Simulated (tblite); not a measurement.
Run report: C3H6BF2NO, geometry relaxation

System: C3H6BF2NO, SMILES [BH3-][N+]#CCOC(F)F.
Method: GFN2-xTB geometry optimisation, gas phase (tblite 0.8.0).

It belongs to a series of runs on one base structure; here: H on C replaced by OCHF2.

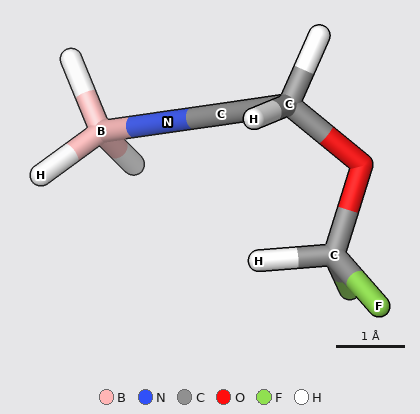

**Figure 1.** The input geometry (stick view, seen at a tilt).

The input
```
{"job": {"kind": "relax", "xc": "GFN2-xTB", "basis": "xTB"}, "charge": 0, "multiplicity": 1}
B      2.714600    -0.402100     0.283600
N      1.352400     0.227100     0.158100
C      0.316300     0.701000     0.076000
C     -1.043800     1.327900    -0.033000
O     -1.987600     0.458800     0.577200
C     -2.033900    -0.781400    -0.053200
F     -1.644000    -1.747300     0.847500
F     -3.283500    -1.070100    -0.510300
H      3.546800     0.414000     0.557000
H      2.746000    -1.216900     1.136900
H      2.944400    -0.833100    -0.797100
H     -1.093400     2.266000     0.553200
H     -1.234500     1.494900    -1.082200
H     -1.300400    -0.839200    -0.895800
```

The first line tells a small driver script what to run in tblite; the rest is the geometry in Å.

Hardware: 1 CPU thread, shared host.

Launched with:
```bash
OMP_NUM_THREADS=1 python <driver script> task.json out
```

The program's output
```
step      E/eV     max force
  0    -738.06747    2.484
  1    -738.06113    5.796
  2    -738.23464    0.920
  3    -738.26679    0.724
  4    -738.30563    0.725
  5    -738.32594    0.397
  6    -738.34068    0.337
  7    -738.35250    0.304
  8    -738.36114    0.274
  9    -738.36620    0.209
 10    -738.36932    0.142
 11    -738.37178    0.127
 12    -738.37365    0.105
 13    -738.37470    0.068
 14    -738.37525    0.059
 15    -738.37573    0.064
 16    -738.37627    0.060
 17    -738.37679    0.060
 18    -738.37719    0.042
 19    -738.37747    0.042
 20    -738.37768    0.035
 21    -738.37788    0.040
 22    -738.37807    0.038
 23    -738.37821    0.030
 24    -738.37831    0.025
 25    -738.37837    0.019
 26    -738.37843    0.021
 27    -738.37848    0.023
 28    -738.37853    0.020
 29    -738.37858    0.020
 30    -738.37862    0.014
 31    -738.37865    0.016
 32    -738.37867    0.013
 33    -738.37868    0.011
 34    -738.37869    0.008
```

Trajectory as extended XYZ (Å, eV, eV/Å), 8 of the 35 frames kept, from step=0 to step=34
```
14
Properties=species:S:1:pos:R:3:forces:R:3 step=0 energy=-738.06747
B     2.7146   -0.4021    0.2836   -0.2140   0.4590  -0.2490
N     1.3524    0.2271    0.1581    2.2320  -0.9650   0.5070
C     0.3163    0.7010    0.0760   -1.9260   1.4410  -0.1020
C    -1.0438    1.3279   -0.0330    1.4370  -0.5900   1.1130
O    -1.9876    0.4588    0.5772   -0.3040  -0.9540  -1.0290
C    -2.0339   -0.7814   -0.0532    0.3330   0.1500   0.6840
F    -1.6440   -1.7473    0.8475   -0.7290   0.6140  -0.7390
F    -3.2835   -1.0701   -0.5103    0.9530   0.1350   0.5830
H     3.5468    0.4140    0.5570   -0.4560   0.3130  -0.0660
H     2.7460   -1.2169    1.1369   -0.4930  -0.1410   0.0310
H     2.9444   -0.8331   -0.7971   -0.1370  -0.1540  -0.1270
H    -1.0934    2.2660    0.5532    0.1170  -0.3650  -0.2880
H    -1.2345    1.4949   -1.0822   -0.3070   0.2040  -0.4670
H    -1.3004   -0.8392   -0.8958   -0.5070  -0.1470   0.1500
14
Properties=species:S:1:pos:R:3:forces:R:3 step=5 energy=-738.32594
B     2.7011   -0.3835    0.2677    0.2000  -0.1120   0.0070
N     1.3880    0.2230    0.1953    0.2410  -0.0440   0.0530
C     0.3591    0.7372    0.0957   -0.3430   0.2000   0.0040
C    -0.9821    1.2958   -0.0183    0.1000   0.1700   0.1420
O    -1.9884    0.4481    0.5227    0.2010  -0.1550   0.0470
C    -2.0068   -0.7782   -0.0479   -0.1710  -0.1050   0.0790
F    -1.6923   -1.7425    0.8340    0.0870  -0.0130   0.1300
F    -3.2448   -1.0698   -0.4690   -0.3060  -0.0240  -0.0750
H     3.4951    0.4576    0.5506   -0.1630   0.1630  -0.0210
H     2.6850   -1.2141    1.1231   -0.2180   0.0400  -0.0550
H     2.9255   -0.8472   -0.8079   -0.1140   0.0050  -0.0110
H    -1.0765    2.2305    0.5421    0.1360   0.0070   0.1120
H    -1.2368    1.5049   -1.0638    0.2050   0.0410  -0.2240
H    -1.3269   -0.8622   -0.9065    0.1450  -0.1740  -0.1880
14
Properties=species:S:1:pos:R:3:forces:R:3 step=10 energy=-738.36932
B     2.7088   -0.3835    0.2634   -0.0970   0.0330   0.0170
N     1.4002    0.2355    0.2061    0.0080  -0.0100  -0.0830
C     0.3752    0.7574    0.1082   -0.0550   0.0290  -0.0290
C    -0.9616    1.3046   -0.0162    0.0170  -0.0110   0.0040
O    -1.9540    0.4269    0.5139   -0.0190   0.0850  -0.0480
C    -2.0120   -0.8004   -0.0568    0.0400   0.0420   0.0370
F    -1.6982   -1.7464    0.8473   -0.0240  -0.0820  -0.0260
F    -3.2698   -1.0686   -0.4589    0.0670   0.0370   0.0430
H     3.4531    0.5020    0.5454    0.0400  -0.0560   0.0000
H     2.6259   -1.2103    1.1147    0.0290   0.0270   0.0130
H     2.8990   -0.8505   -0.8170   -0.0020   0.0480   0.0280
H    -1.0484    2.2281    0.5678   -0.0350  -0.0600  -0.0120
H    -1.1854    1.5169   -1.0761    0.0940   0.0430   0.0710
H    -1.3334   -0.9122   -0.9240   -0.0630  -0.1260  -0.0140
14
Properties=species:S:1:pos:R:3:forces:R:3 step=15 energy=-738.37573
B     2.7015   -0.3799    0.2646    0.0110   0.0050  -0.0100
N     1.3993    0.2386    0.1925   -0.0150   0.0180   0.0030
C     0.3749    0.7628    0.1072    0.0600  -0.0180   0.0150
C    -0.9572    1.3073   -0.0148   -0.0160  -0.0040  -0.0220
O    -1.9514    0.4286    0.5044    0.0090  -0.0400  -0.0290
C    -2.0088   -0.8037   -0.0547   -0.0160  -0.0320  -0.0420
F    -1.7022   -1.7564    0.8476   -0.0130   0.0380   0.0090
F    -3.2704   -1.0610   -0.4491   -0.0250  -0.0070   0.0200
H     3.4533    0.4979    0.5450    0.0370  -0.0080   0.0130
H     2.6198   -1.2036    1.1169    0.0010  -0.0010   0.0240
H     2.8947   -0.8421   -0.8143    0.0300  -0.0140  -0.0290
H    -1.0510    2.2231    0.5753   -0.0280   0.0220   0.0290
H    -1.1600    1.5311   -1.0737   -0.0200   0.0410  -0.0110
H    -1.3432   -0.9433   -0.9289   -0.0140   0.0010   0.0300
14
Properties=species:S:1:pos:R:3:forces:R:3 step=19 energy=-738.37747
B     2.7051   -0.3801    0.2628    0.0040   0.0040   0.0030
N     1.4030    0.2408    0.1888    0.0220   0.0230   0.0120
C     0.3789    0.7666    0.1087   -0.0280   0.0200  -0.0240
C    -0.9560    1.3091   -0.0169    0.0070   0.0030   0.0060
O    -1.9505    0.4250    0.4928   -0.0080   0.0260   0.0100
C    -2.0127   -0.8099   -0.0588   -0.0130   0.0230   0.0170
F    -1.7074   -1.7545    0.8522   -0.0040   0.0060   0.0040
F    -3.2790   -1.0612   -0.4411    0.0020  -0.0320  -0.0210
H     3.4629    0.4914    0.5478    0.0150   0.0060  -0.0020
H     2.6187   -1.1985    1.1213   -0.0010  -0.0120  -0.0130
H     2.9012   -0.8411   -0.8175    0.0170  -0.0160   0.0100
H    -1.0604    2.2205    0.5821    0.0090  -0.0300   0.0040
H    -1.1572    1.5478   -1.0738    0.0030  -0.0040   0.0100
H    -1.3474   -0.9563   -0.9303   -0.0250  -0.0180  -0.0170
14
Properties=species:S:1:pos:R:3:forces:R:3 step=24 energy=-738.37831
B     2.7087   -0.3782    0.2627   -0.0060   0.0130   0.0030
N     1.4082    0.2496    0.1892   -0.0030   0.0060  -0.0140
C     0.3811    0.7697    0.1042    0.0080  -0.0230   0.0030
C    -0.9554    1.3094   -0.0174   -0.0030  -0.0090  -0.0020
O    -1.9539    0.4266    0.4878   -0.0060  -0.0100  -0.0190
C    -2.0176   -0.8102   -0.0593   -0.0010  -0.0140  -0.0110
F    -1.7113   -1.7505    0.8564    0.0000   0.0040   0.0040
F    -3.2831   -1.0681   -0.4415   -0.0050   0.0080   0.0070
H     3.4713    0.4890    0.5485    0.0100   0.0020   0.0020
H     2.6174   -1.1984    1.1192   -0.0060   0.0020  -0.0010
H     2.9083   -0.8442   -0.8150   -0.0040   0.0050   0.0050
H    -1.0617    2.2148    0.5888    0.0190   0.0070   0.0070
H    -1.1558    1.5553   -1.0725   -0.0020  -0.0050   0.0050
H    -1.3569   -0.9653   -0.9334   -0.0010   0.0140   0.0100
14
Properties=species:S:1:pos:R:3:forces:R:3 step=29 energy=-738.37858
B     2.7102   -0.3749    0.2636    0.0140  -0.0070  -0.0040
N     1.4110    0.2533    0.1856    0.0050  -0.0080   0.0040
C     0.3799    0.7653    0.1030   -0.0020  -0.0070  -0.0010
C    -0.9553    1.3075   -0.0172   -0.0020  -0.0020  -0.0010
O    -1.9576    0.4267    0.4830   -0.0090   0.0080   0.0160
C    -2.0204   -0.8116   -0.0605   -0.0030   0.0110   0.0050
F    -1.7126   -1.7486    0.8584    0.0000   0.0010  -0.0090
F    -3.2864   -1.0696   -0.4400    0.0000  -0.0050   0.0010
H     3.4772    0.4888    0.5496   -0.0060  -0.0020   0.0030
H     2.6146   -1.1970    1.1183   -0.0060   0.0130   0.0040
H     2.9099   -0.8434   -0.8128    0.0040   0.0060  -0.0050
H    -1.0561    2.2120    0.5921    0.0030  -0.0080  -0.0010
H    -1.1557    1.5568   -1.0711    0.0020   0.0060  -0.0100
H    -1.3595   -0.9658   -0.9340    0.0000  -0.0060  -0.0030
14
Properties=species:S:1:pos:R:3:forces:R:3 step=34 energy=-738.37869
B     2.7124   -0.3743    0.2631   -0.0060   0.0010   0.0000
N     1.4126    0.2533    0.1848   -0.0020  -0.0020  -0.0010
C     0.3793    0.7610    0.1020   -0.0060   0.0010  -0.0040
C    -0.9553    1.3060   -0.0176    0.0050   0.0010   0.0010
O    -1.9602    0.4279    0.4828    0.0040   0.0000  -0.0060
C    -2.0224   -0.8106   -0.0605   -0.0020  -0.0020   0.0020
F    -1.7128   -1.7476    0.8578    0.0010  -0.0010   0.0040
F    -3.2879   -1.0709   -0.4391   -0.0040   0.0010   0.0000
H     3.4787    0.4889    0.5510   -0.0020   0.0040   0.0020
H     2.6124   -1.1940    1.1192    0.0040  -0.0020   0.0030
H     2.9119   -0.8418   -0.8136    0.0080   0.0000  -0.0020
H    -1.0527    2.2097    0.5934    0.0010  -0.0030  -0.0020
H    -1.1550    1.5579   -1.0715    0.0030  -0.0030   0.0060
H    -1.3615   -0.9660   -0.9340   -0.0040   0.0050  -0.0030
```

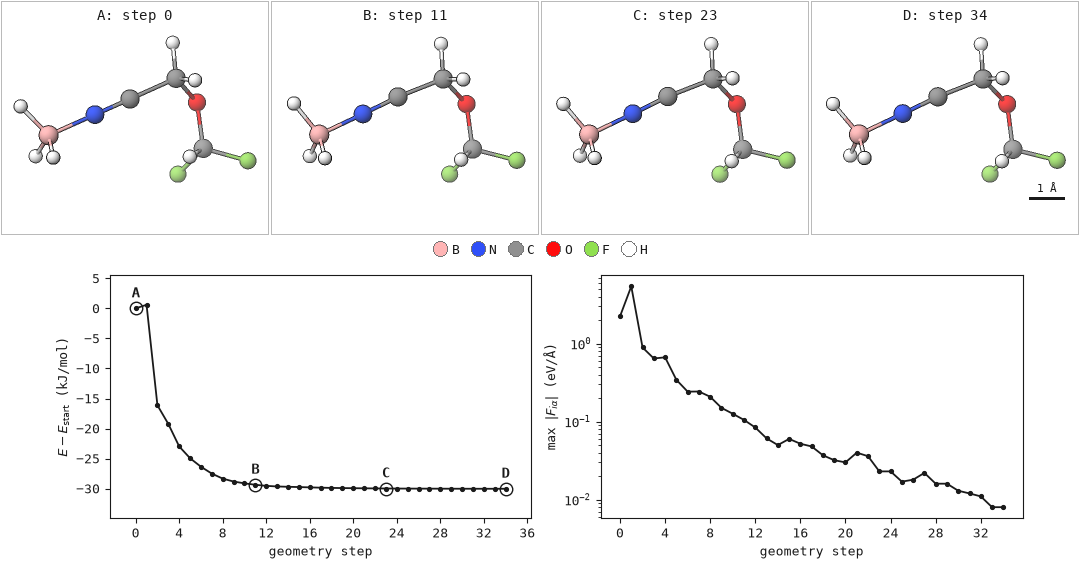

**Figure 2.** Frames of the relaxation (ball-and-stick view, seen at a tilt) above the curves, on which the letters mark them (steps are counted from 0).

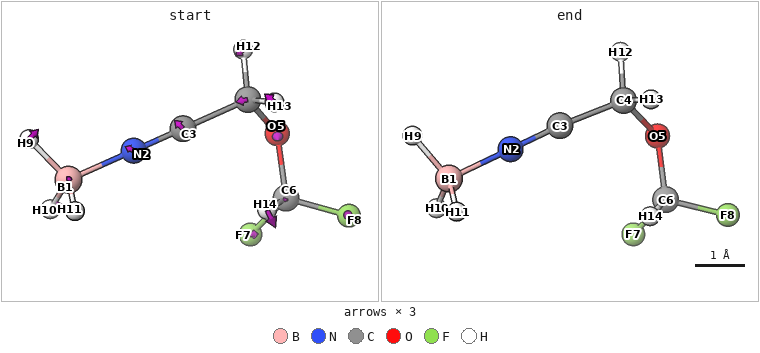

**Figure 3.** Before (left) and after (right) the relaxation, at one scale (ball-and-stick view, seen at a tilt). The pink arrows give the displacements, magnified 3 times. The largest move after the best rigid fit is that of H14, 0.15 Å. Largest moves by element: H 0.15 Å, O 0.10 Å, C 0.09 Å, F 0.07 Å, N 0.07 Å, B 0.03 Å. Among the contacts that change: B1–N2 1.506 → 1.446 Å, C3–C4 1.502 → 1.447 Å, O5–C6 1.392 → 1.354 Å, C6–F7 1.377 → 1.348 Å. Among the angles that change: N2–B1–H10 111.9° → 105.2°, H9–B1–H10 106.7° → 112.3°, C4–O5–C6 111.9° → 117.1°. Over 34 geometry steps the energy falls by 30.0 kJ/mol. The largest force component goes from 2.2 to 0.008 eV/Å. (Atoms are counted from 1 in the order of the input.)

Key numbers

| quantity | value |
| --- | --- |
| outcome | converged |
| total energy | −738.3787 eV |
| peak memory | 0.18 GiB |

Time and hardware: the GFN2-xTB geometry optimisation behind this (14 atoms in its input) took 0.44 s of wall time on one thread of Intel Xeon at 2.7 GHz. The machine was shared with other jobs, which can slow a run.
